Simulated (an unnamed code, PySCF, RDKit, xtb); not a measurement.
# Solving SnGeH6O2, step by step

Given the formula SnGeH6O2 and nothing else, which arrangement of the atoms is the most stable in the gas at 298.15 K, and what are its properties?

The funnel: GFN2-xTB relaxations, single points with a density functional, relaxations at r2SCAN-D4/def2-SVP, harmonic vibrations, and a last energy at a higher level. All values are calculated.

6 further runs of the same task are left out: 6 set aside as unsound or not needed.

### Step 1. Drawing up candidates

A program enumerates the bonding patterns with one Lewis structure each (two rings at most, one unusual centre or charged pair), with their diastereomers. O–O, O–halogen and N–halogen bonds and N–N–N chains are not drawn. That gives 15 candidates.

c014 [OH][GeH2][SnH2][OH]; c172 [OH][Sn-]([OH2+])[GeH3]; c258 [OH][GeH-][OH+][SnH3]; c306 [OH2+][GeH-][O][SnH3]; c502 [OH][GeH2][SnH-][OH2+]; c504 [OH][SnH-][OH+][GeH3]; c515 [OH][GeH2][O][SnH3]; c625 [OH][SnH]([OH])[GeH3]; c636 [OH][GeH]([OH])[SnH3]; c828 [OH][SnH2][OH+][GeH2-]; c915 [OH][GeH2][OH+][SnH2-]; c928 [OH2+][SnH-][O][GeH3]; c932 [OH][Ge-]([OH2+])[SnH3]; c957 [OH][SnH2][O][GeH3]; c990 [OH][SnH2][GeH-][OH2+].

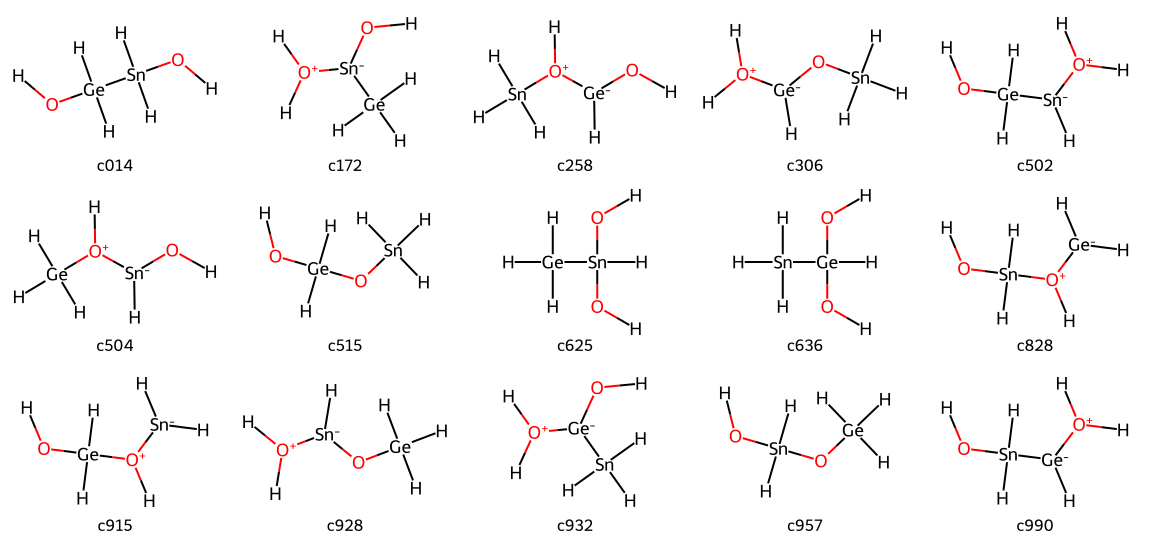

Structural formulas of the candidates.

Candidates are built by distance geometry, with a force field where one applies, in up to four conformers (letters a to d). 10 starts with atoms placed at random are added, to find patterns that the rules miss.

### Step 2. First filter: tight binding

All 42 starts are relaxed the same way. One of them, c636a (enumerated, embedded by distance geometry and UFF), in full:

File start.xyz:

```xyz
10
c636a
Ge    -0.207945    -1.154462    -1.822631
O     -0.662620    -2.769032    -2.379630
O     -1.449111     0.075513    -2.380470
Sn    -0.027945    -1.100763     0.751048
H     -1.506403    -2.973680    -1.883512
H      1.205889    -0.751485    -2.454127
H     -1.437967    -0.018132    -3.362151
H     -1.560325    -1.546845     1.468664
H      0.395106     0.527328     1.256220
H      1.179206    -2.186301     1.300760
```

Run with:

```console
$ xtb start.xyz --gfn 2 --opt
```

What it wrote (excerpt; [...] marks lines left out):

```text
* xtb version 6.7.1
[...]
          :  # basis functions                  34          :
[...]
          :  # electrons                        26          :
[...]
          :  Hamiltonian                  GFN2-xTB          :
[...]
          :  net charge                          0          :
          :  unpaired electrons                  0          :
[...]
   *** convergence criteria satisfied after 13 iterations ***
[...]
   *** GEOMETRY OPTIMIZATION CONVERGED AFTER 14 ITERATIONS ***
[...]
   *** convergence criteria satisfied after 3 iterations ***
[...]
         ::                     SUMMARY                     ::
         :::::::::::::::::::::::::::::::::::::::::::::::::::::
         :: total energy             -15.268830755752 Eh    ::
         :: gradient norm              0.000894852747 Eh/a0 ::
         :: HOMO-LUMO gap              5.595860201447 eV    ::
         ::.................................................::
         :: SCC energy               -15.332303232412 Eh    ::
         :: -> isotropic ES            0.044307102418 Eh    ::
         :: -> anisotropic ES         -0.004086319291 Eh    ::
         :: -> anisotropic XC         -0.000080153679 Eh    ::
         :: -> dispersion             -0.005619601164 Eh    ::
         :: repulsion energy           0.063472476660 Eh    ::
         :: add. restraining           0.000000000000 Eh    ::
         :: total charge              -0.000000000000 e     ::
         :::::::::::::::::::::::::::::::::::::::::::::::::::::
[...]
        13        2.0000           -0.4124554             -11.2235 (HOMO)
        14                         -0.2068113              -5.6276 (LUMO)
[...]
          | TOTAL ENERGY              -15.268830755752 Eh   |
          | GRADIENT NORM               0.000894852747 Eh/α |
          | HOMO-LUMO GAP               5.595860201447 eV   |
           -------------------------------------------------
[...]
```

### Step 3. Distinct minima at GFN2-xTB

42 of the 42 relaxations converged; 3 ended on a minimum already found. 39 distinct structures remain, the lowest 22 here:

```
label             start                        SMILES after     spin  energy (kcal/mol)           note
c258b             drawn        [H][H].[OH][Ge][OH].[SnH2] ‡  singlet              -10.6     fell apart
c828a             drawn       [H][H].[OH]1[GeH][OH][SnH]1 ‡  singlet               -4.4     fell apart
c828b             drawn       [H][H].[OH]1[GeH][OH][SnH]1 ‡  singlet               -4.4     fell apart
c990a             drawn            [OH2].[OH][GeH].[SnH2] ‡  singlet                0.0  loosely bound
c990b             drawn            [OH2].[OH][GeH].[SnH2] ‡  singlet                0.1  loosely bound
c932b             drawn           [OH2].[OH][Ge][H][SnH2] ‡  singlet                1.3  loosely bound
c915b             drawn             [OH][GeH2][OH].[SnH2] ‡  singlet                4.7  loosely bound
 c791            random  [H].[H].[H][H].[OH][Ge].[OH][Sn] ‡  singlet                5.2     fell apart
 c419            random            [OH2].[OH][GeH].[SnH2] ‡  singlet                5.6      H-bridged
c915a             drawn             [OH][GeH2][OH].[SnH2] ‡  singlet                5.6  loosely bound
 c574            random             [OH2][SnH2].[OH][GeH] ‡  singlet                7.4     fell apart
c504b             drawn              [OH][GeH3].[OH][SnH] ‡  singlet                8.2  loosely bound
c504a             drawn              [OH][GeH3].[OH][SnH] ‡  singlet                8.2  loosely bound
c928a  drawn and random              [GeH3][O][SnH].[OH2] ‡  singlet                9.3  loosely bound
c502c             drawn             [OH2].[OH][GeH2][SnH] ‡  singlet                9.9  loosely bound
c990c             drawn             [OH2].[OH][GeH][SnH2] ‡  singlet               10.4  loosely bound
 c723            random          [H][H].[OH][Sn][O][GeH3] ‡  singlet               10.9     fell apart
c502a             drawn              [OH][GeH2][SnH][OH2] ‡  singlet               11.7               
c932a             drawn              [OH2].[OH][Ge][SnH3] ‡  singlet               12.0  loosely bound
 c023            random   [H][H].[H][H].[OH][SnH].[O][Ge] ‡  singlet               15.6     fell apart
c172a             drawn              [OH2].[OH][Sn][GeH3] ‡  singlet               15.8  loosely bound
c172b             drawn              [OH2].[OH][Sn][GeH3] ‡  singlet               15.8  loosely bound
```

‡ marks the bonded skeleton alone, with all bonds drawn single: no Lewis structure was assigned that passes a check against the bond lengths.

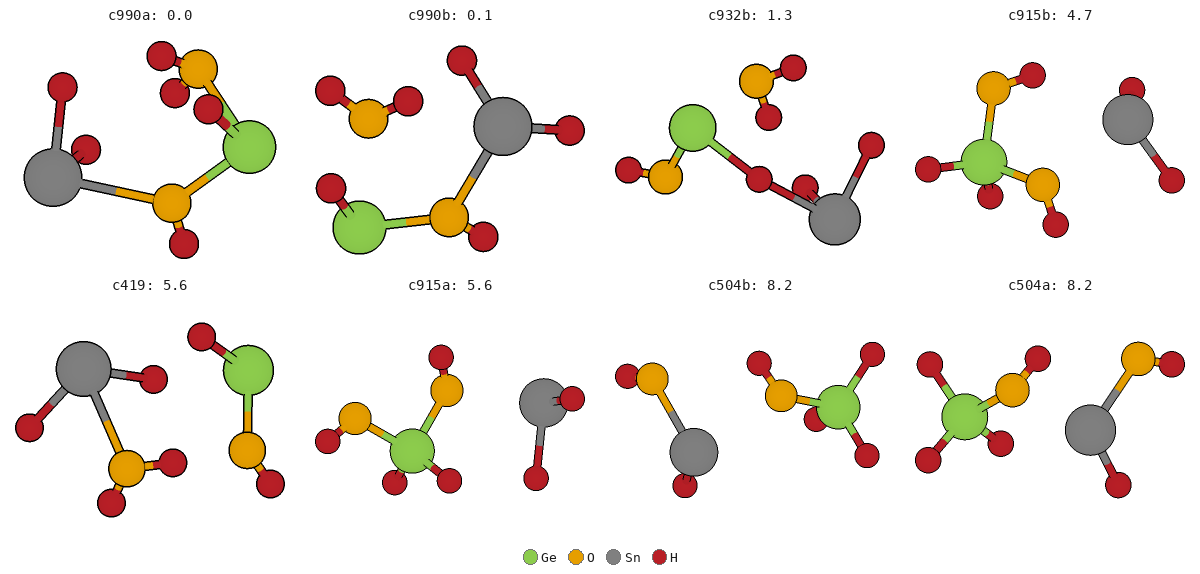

The 8 lowest minima that did not fall apart, with their GFN2-xTB energies in kcal/mol.

### Step 4. Single points on the low minima

A choice of the minima (the low ones first, few conformers of a pattern, up to a cap) and the lowest that fell apart get a single point at r2SCAN-D4/def2-SVP on the tight-binding geometry, and one at HF/STO-3G for comparison. The lowest singlets are also tried as triplets at the same geometry (label ending in t). Within 30 kcal/mol but not screened, among others: c419, c502b. The first, c990a:

File input.yaml:

```yaml
crystal:
  periodic: [false, false, false]
  atoms:
    - {symbol: Ge, position_ang: [0.051159, 0.802614, 1.700856]}
    - {symbol: O, position_ang: [-1.193846, -0.068634, 0.527655]}
    - {symbol: O, position_ang: [1.613816, -0.535059, 0.786102]}
    - {symbol: Sn, position_ang: [-0.952624, -1.147212, -1.662544]}
    - {symbol: H, position_ang: [-1.874026, -0.532336, 1.013668]}
    - {symbol: H, position_ang: [0.734024, -0.419686, -1.926081]}
    - {symbol: H, position_ang: [-0.061963, -2.504744, -0.726409]}
    - {symbol: H, position_ang: [0.471542, 1.834957, 0.494527]}
    - {symbol: H, position_ang: [1.668848, -0.136359, -0.095217]}
    - {symbol: H, position_ang: [1.196642, -1.391692, 0.610206]}
basis:
  gaussian:
    orbitals: def2-SVP
hamiltonian:
  xc: r2scan
  dispersion: d4
scf:
  lower_state_search: "off"
```

Run with:

```console
$ dft run input.yaml --threads 2 --pin off --max-ram 4350MiB --events-out events.jsonl --progress --plain --runs-dir runs
```

What it wrote (excerpt; [...] marks lines left out):

```text
Warning: RAYON_NUM_THREADS=2 ignored (pool sized by the plan → 2); use --threads N
Functional definition: r2SCAN
  name "r2SCAN"
[...]
1276 factors; their error is unknown
[...]
mean field -66530.85399681 eV, -2444.9637881503 hartree, gradient 4.0e-6 eV, S^2 0.000000; 0 other end points of the search recorded, 0 dependent functions left out
reference -66530.85400796 eV, -2444.9637885599 hartree; 38, 38 occupied and 78, 78 virtual orbitals, 1276 factors
Total energy: -66530.91563691 eV, -2444.9660533823 hartree
Checks for a lower state left out: stability, starts, cluster_reference, orbital_swaps, neighbouring_geometries, increment
```

Wall time 2.6 s (2 threads of Arm Neoverse V1, shared host).

Relative energies in kcal/mol, each column from its lowest structure that stays in one piece:

```
 label                        SMILES     spin  GFN2-xTB  HF/STO-3G  r2SCAN-D4/def2-SVP
 c502c       [OH2].[OH][GeH2][SnH] ‡  singlet       9.9       50.1                 0.0
 c502a        [OH][GeH2][SnH][OH2] ‡  singlet      11.7       47.8                 0.1
 c636a         [OH][GeH]([OH])[SnH3]  singlet      16.7        0.0                 3.1
 c172a        [OH2].[OH][Sn][GeH3] ‡  singlet      15.8       60.1                 4.4
 c172b        [OH2].[OH][Sn][GeH3] ‡  singlet      15.8       61.1                 4.8
 c928a        [GeH3][O][SnH].[OH2] ‡  singlet       9.3       68.0                 6.6
 c504a        [OH][GeH3].[OH][SnH] ‡  singlet       8.2       63.0                11.3
 c504b        [OH][GeH3].[OH][SnH] ‡  singlet       8.2       63.2                11.4
 c915b       [OH][GeH2][OH].[SnH2] ‡  singlet       4.7       60.2                12.2
 c915a       [OH][GeH2][OH].[SnH2] ‡  singlet       5.6       58.6                13.7
 c990a      [OH2].[OH][GeH].[SnH2] ‡  singlet       0.0      107.6                21.3
 c990b      [OH2].[OH][GeH].[SnH2] ‡  singlet       0.1      106.1                22.4
 c258b  [H][H].[OH][Ge][OH].[SnH2] ‡  singlet     -10.6      106.9                27.4
 c932a        [OH2].[OH][Ge][SnH3] ‡  singlet      12.0       92.8                28.4
 c990c       [OH2].[OH][GeH][SnH2] ‡  singlet      10.4      113.0                29.4
 c932b     [OH2].[OH][Ge][H][SnH2] ‡  singlet       1.3      134.8                29.5
c502ct       [OH2].[OH][GeH2][SnH] ‡  triplet         –          –                60.3
c636at         [OH][GeH]([OH])[SnH3]  triplet         –          –               134.7
```

‡ marks the bonded skeleton alone, with all bonds drawn single: no Lewis structure was assigned that passes a check against the bond lengths.

Measured from c502c, GFN2-xTB misplaces c932b by 38 kcal/mol against r2SCAN-D4/def2-SVP, so minima dropped on its energies alone could hide the lowest isomer.

### Step 5. Relaxing the best candidates

6 candidates are relaxed at r2SCAN-D4/def2-SVP (chosen among the lowest in one piece). The first, c502c:

File input.yaml:

```yaml
crystal:
  periodic: [false, false, false]
  atoms:
    - {symbol: Ge, position_ang: [0.749385, -2.070415, 0.999001]}
    - {symbol: O, position_ang: [0.209897, -0.676774, -0.095539]}
    - {symbol: O, position_ang: [-1.717284, 0.152330, 1.516024]}
    - {symbol: Sn, position_ang: [-1.337579, -1.949656, 2.689436]}
    - {symbol: H, position_ang: [0.766269, -0.547971, -0.859177]}
    - {symbol: H, position_ang: [2.243169, -1.699756, 1.158616]}
    - {symbol: H, position_ang: [0.964363, -3.172812, -0.075743]}
    - {symbol: H, position_ang: [-0.308699, -1.017078, 3.845632]}
    - {symbol: H, position_ang: [-1.087051, -0.007792, 0.775067]}
    - {symbol: H, position_ang: [-1.334118, 0.873623, 2.022453]}
basis:
  gaussian:
    orbitals: def2-SVP
relax:
  f_tol: 0.003
hamiltonian:
  xc: {name: r2SCAN}
  dispersion: d4
scf:
  lower_state_search: "off"
```

Run with:

```console
$ dft run input.yaml --threads 2 --pin off --max-ram 4350MiB --events-out events.jsonl --progress --plain --runs-dir runs
```

What it wrote (excerpt; [...] marks lines left out):

```text
Warning: RAYON_NUM_THREADS=2 ignored (pool sized by the plan → 2); use --threads N
[...]
[... 2 set-up lines as earlier in the session ...]
[...]
1276 factors; their error is unknown
[...]
mean field -66531.78785607 eV, -2444.9981068451 hartree, gradient 2.2e-6 eV, S^2 0.000000; 0 other end points of the search recorded, 0 dependent functions left out
[...]
reference -66531.78786730 eV, -2444.9981072577 hartree; 38, 38 occupied and 78, 78 virtual orbitals, 1276 factors
[...]
Atom 6 at     0.767260    -3.093148    -0.183280 Å, force    -0.000109    -0.000592    -0.000345 eV/Å
Atom 7 at    -0.242761    -0.811650     3.721190 Å, force    -0.000159    -0.000038     0.000185 eV/Å
Atom 8 at    -0.933497    -0.079119     0.748290 Å, force     0.000272     0.000051    -0.000516 eV/Å
Atom 9 at    -1.508842     0.743676     1.961710 Å, force    -0.000444    -0.000036    -0.000158 eV/Å
Dipole moment:     0.013272     0.263244    -0.283109 e Å
Checks for a lower state left out: stability, starts, cluster_reference, orbital_swaps, neighbouring_geometries, increment
```

Wall time 52 s (2 threads of Arm Neoverse V1, shared host).

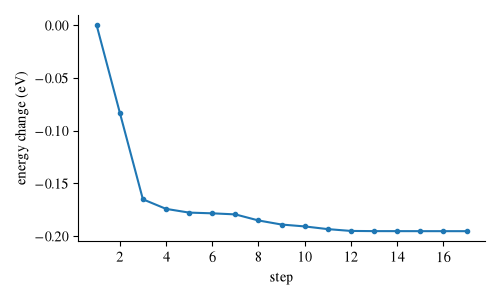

Energy along the run, all evaluated steps.

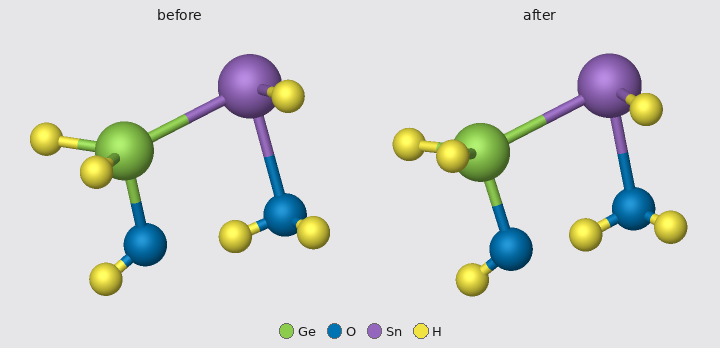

Before and after, at one scale.

After the run. Bond lengths: Ge1–O2 1.870 Å, Ge1–Sn4 2.736 Å, O3–Sn4 2.330 Å, O2–H5 0.966 Å, Ge1–H6 1.551 Å, Ge1–H7 1.555 Å, Sn4–H8 1.792 Å, O3–H9 1.025 Å, O3–H10 0.968 Å. Some angles: O2–Ge1–Sn4 95.8°, Ge1–Sn4–O3 79.0°, Ge1–O2–H5 113.6°, O2–Ge1–H6 104.3°, O2–Ge1–H7 102.5°, Sn4–Ge1–H6 124.8°, Sn4–Ge1–H7 120.2°, Ge1–Sn4–H8 87.0°, O3–Sn4–H8 85.3°, Sn4–O3–H9 102.4°.

### Step 6. After refinement

```
label     spin  r2SCAN-D4/def2-SVP (kcal/mol)  r2SCAN-D4/def2-SVP, relaxed (kcal/mol)     time                                   note
c172a  singlet                            4.4                                     0.0     82 s  rearranged to [OH][Sn]([OH2])[GeH3] ‡
c172b  singlet                            4.8                                     0.0  2.3 min                  same minimum as c172a
c502a  singlet                            0.1                                     0.8     60 s                  same minimum as c502c
c502c  singlet                            0.0                                     0.8     52 s   rearranged to [OH][GeH2][SnH][OH2] ‡
c928a  singlet                            6.6                                     3.8     62 s    rearranged to [OH2][SnH][O][GeH3] ‡
c636a  singlet                            3.1                                     4.4     50 s
```

‡ marks the bonded skeleton alone, with all bonds drawn single: no Lewis structure was assigned that passes a check against the bond lengths.

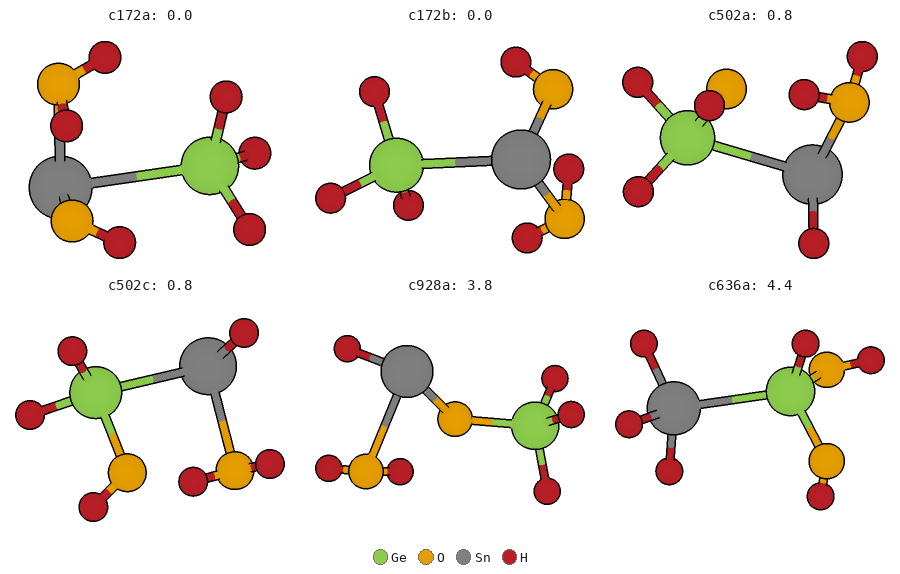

The relaxed structures, with energies at r2SCAN-D4/def2-SVP in kcal/mol.

### Step 7. Are they minima? Harmonic frequencies

The lowest few in one piece go on as finalists. Harmonic vibrations at r2SCAN-D4/def2-SVP test each finalist and give the zero-point energy and the thermal terms. The first, c172a:

File input.yaml:

```yaml
crystal:
  periodic: [false, false, false]
  atoms:
    - {symbol: Ge, position_ang: [0.274197, -2.577876, -0.646547]}
    - {symbol: O, position_ang: [-2.288611, -0.445196, -0.986936]}
    - {symbol: O, position_ang: [-0.192971, 0.554387, -2.017233]}
    - {symbol: Sn, position_ang: [-1.338328, -1.468711, -2.547411]}
    - {symbol: H, position_ang: [-2.265456, -0.902911, -0.133965]}
    - {symbol: H, position_ang: [0.615993, 0.382521, -1.508624]}
    - {symbol: H, position_ang: [-0.931432, 0.566398, -1.334479]}
    - {symbol: H, position_ang: [-0.553376, -2.965550, 0.606756]}
    - {symbol: H, position_ang: [1.216195, -1.452664, -0.120169]}
    - {symbol: H, position_ang: [1.204001, -3.778905, -0.925508]}
basis:
  gaussian: {orbitals: def2-SVP}
magnetization: {spin_polarized: false}
hamiltonian: {xc: r2scan, dispersion: d4}
scf: {lower_state_search: "off"}
phonons: {}
```

Run with:

```console
$ dft run input.yaml --threads 2 --pin off --max-ram 4350MiB --events-out events.jsonl --progress --plain --runs-dir runs
```

What it wrote (excerpt; [...] marks lines left out):

```text
Warning: RAYON_NUM_THREADS=2 ignored (pool sized by the plan → 2); use --threads N
[... 2 set-up lines as earlier in the session ...]
[...]
1276 factors; their error is unknown
[...]
mean field -66532.02009935 eV, -2445.0066416281 hartree, gradient 5.1e-6 eV, S^2 0.000000; 0 other end points of the search recorded, 0 dependent functions left out
[...]
reference -66532.02011027 eV, -2445.0066420296 hartree; 38, 38 occupied and 78, 78 virtual orbitals, 1276 factors
[...]
Atom 9 at     1.204001    -3.778905    -0.925508 Å, force    -0.000463     0.000352    -0.000092 eV/Å
Dipole moment:     0.139865     0.005571     0.012657 e Å
Vibrations: 83.48 106.21 112.51 189.74 224.49 261.09 329.39 356.78 373.04 479.37 526.58 609.34 740.26 799.57 882.95 887.28 954.96 1634.59 2027.02 2070.90 2106.69 3130.54 3791.02 3821.90 cm⁻¹, zero-point energy 1.642771 eV
Checks for a lower state left out: stability, starts, cluster_reference, orbital_swaps, neighbouring_geometries, increment
```

It took 2.7 min on 2 threads of Arm Neoverse V1, shared host.

### Step 8. Thermal terms of the finalists

At 298.15 K and 1 atm, ideal gas, rigid rotor and harmonic oscillator:

```csv
label,SMILES,spin,point group,lowest mode (cm⁻¹),zero-point (kcal/mol),G − E (kcal/mol)
c172a,[OH][Sn]([OH2])[GeH3] ‡,singlet,C1,83,37.9,15.7
c502c,[OH][GeH2][SnH][OH2] ‡,singlet,C1,53,38.0,16.3
c928a,[OH2][SnH][O][GeH3] ‡,singlet,C1,38,36.4,13.6
c636a,[OH][GeH]([OH])[SnH3],singlet,C1,58,34.9,12.7
```

Chiral structures get −RT ln 2 for their mirror image.

‡ marks the bonded skeleton alone, with all bonds drawn single: no Lewis structure was assigned that passes a check against the bond lengths.

### Step 9. Energies at the top level

Single points at CCSD(T)/def2-SVP + MP2/def2-TZVPP - MP2/def2-SVP on the refined geometries decide the order.

c172a, CCSD(T)/def2-SVP:

Changes to input.yaml since step 7:

```diff
@@ -1 +1,3 @@
+basis:
+  gaussian: {orbitals: def2-SVP}
 crystal:
@@ -13,7 +15,3 @@
     - {symbol: H, position_ang: [1.204001, -3.778905, -0.925508]}
-basis:
-  gaussian: {orbitals: def2-SVP}
-magnetization: {spin_polarized: false}
-hamiltonian: {xc: r2scan, dispersion: d4}
-scf: {lower_state_search: "off"}
-phonons: {}
+total_charge: 0
+correlation: {method: ccsd_t, frozen_orbitals: {H: 0, Sn: 4, Ge: 9, O: 1}}
```

Run with:

```console
$ dft run input.yaml --threads 2 --pin off --max-ram 4350MiB --events-out events.jsonl --progress --plain --runs-dir runs
```

What it wrote (excerpt; [...] marks lines left out):

```text
Warning: RAYON_NUM_THREADS=2 ignored (pool sized by the plan → 2); use --threads N
Functional definition: HF
  name "HF"
[...]
1224 factors; integrals over basis functions are off by at most 1.4e-3 eV
[...]
mean field -66438.31528640 eV, -2441.5630532675 hartree, gradient 7.0e-6 eV, S^2 0.000000; 0 other end points of the search recorded, 0 dependent functions left out
15 core orbitals not correlated: weight in the atoms' cores, before any rotation towards them, 1.000 or more for the frozen orbitals, at most 0.000 for the correlated occupied ones
reference -66438.31528640 eV, -2441.5630532675 hartree; 23, 23 occupied and 78, 78 virtual orbitals, 1224 factors
second order -20.03495632 eV of doubles, -0.00000000 eV of singles
cycle   1  -20.15525176 eV  change   -1.2e-1 eV  update   1.2e-1
[...]
cycle  10  -20.91235730 eV  change   -2.8e-6 eV  update   3.0e-5
perturbative correction -0.55872425 eV, -0.0205327375 hartree
Total energy: -66459.78636795 eV, -2442.3521009609 hartree
```

Wall time 26 s (2 threads of Arm Neoverse V1, shared host); peak memory 0.67 GiB.

### Step 10. c172a at MP2/def2-TZVPP

Changes to input.yaml since step 9:

```diff
@@ -1,3 +1 @@
-basis:
-  gaussian: {orbitals: def2-SVP}
 crystal:
@@ -15,3 +13,5 @@
     - {symbol: H, position_ang: [1.204001, -3.778905, -0.925508]}
+basis:
+  gaussian: {orbitals: def2-TZVPP}
 total_charge: 0
-correlation: {method: ccsd_t, frozen_orbitals: {H: 0, Sn: 4, Ge: 9, O: 1}}
+correlation: {method: mp2, frozen_orbitals: {H: 0, Sn: 4, Ge: 9, O: 1}}
```

Run with:

```console
$ dft run input.yaml --threads 2 --pin off --max-ram 4350MiB --events-out events.jsonl --progress --plain --runs-dir runs
```

What it wrote (excerpt; [...] marks lines left out):

```text
Warning: RAYON_NUM_THREADS=2 ignored (pool sized by the plan → 2); use --threads N
[... 2 set-up lines as earlier in the session ...]
[...]
1666 factors; integrals over basis functions are off by at most 1.0e-3 eV
[...]
mean field -66450.98365296 eV, -2442.0286071517 hartree, gradient 2.9e-6 eV, S^2 0.000000; 0 other end points of the search recorded, 0 dependent functions left out
15 core orbitals not correlated: weight in the atoms' cores, before any rotation towards them, 1.000 or more for the frozen orbitals, at most 0.000 for the correlated occupied ones
reference -66450.98365296 eV, -2442.0286071517 hartree; 23, 23 occupied and 206, 206 virtual orbitals, 1666 factors
second order -29.80248570 eV of doubles, -0.00000000 eV of singles
Total energy: -66480.78613866 eV, -2443.1238283003 hartree
```

It took 9 s on 2 threads of Arm Neoverse V1, shared host; peak memory 0.68 GiB.

(Part 1 of 2 ends here.)
